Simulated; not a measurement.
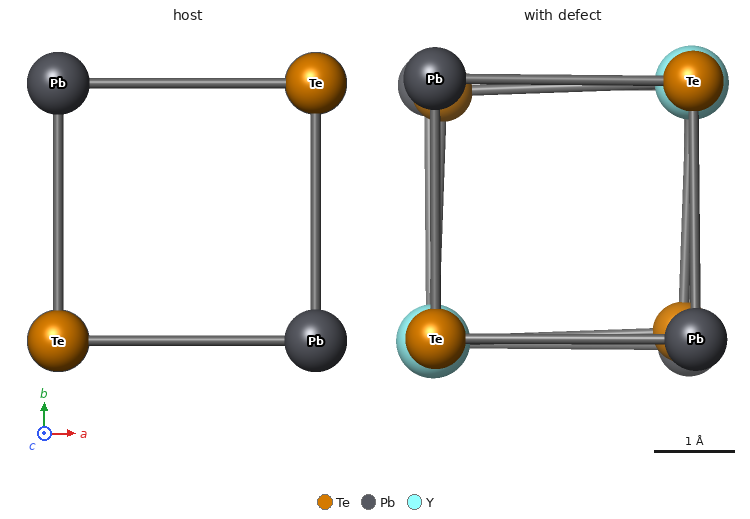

Left: perfect TePb. Right: the same region with a pair of point defects, after relaxing the atoms in a supercell of 64 sites. The picture is a ball-and-stick view of the atoms within 4.6 Å of one point, seen along the c axis.

Level of theory: DFT, PBEsol, PAW, plane waves. Settings: plane-wave cutoff 420 eV; k-point mesh 1 × 1 × 1; mesh shifted by (0.25, 0.25, 0.25); no spin polarisation. Fermi-Dirac smearing of 0.01 eV. The axes drawn are those of the host's conventional cell.

> What kind of defect was made?

Two lead atoms are replaced by yttrium, the two sites 4.6 Å apart.

The charge state of the cell is 0.

> How does the lattice respond?

One site: in the host the Pb atom has 6 Te at 3.22 Å; the Y atom ends with 6 Te at 3.09 to 3.12 Å. The other site: in the host the Pb atom has 6 Te at 3.22 Å; the Y atom ends with 6 Te at 3.09 to 3.13 Å. Of the host's atoms, a tellurium atom moves furthest from its site, by 0.15 Å.

The PBEsol relaxation behind this (64 atoms in its input) took 13 s on one NVIDIA H100 GPU, with 4 threads of AMD EPYC 7R13. The machine was shared with other jobs. The program was a development build.
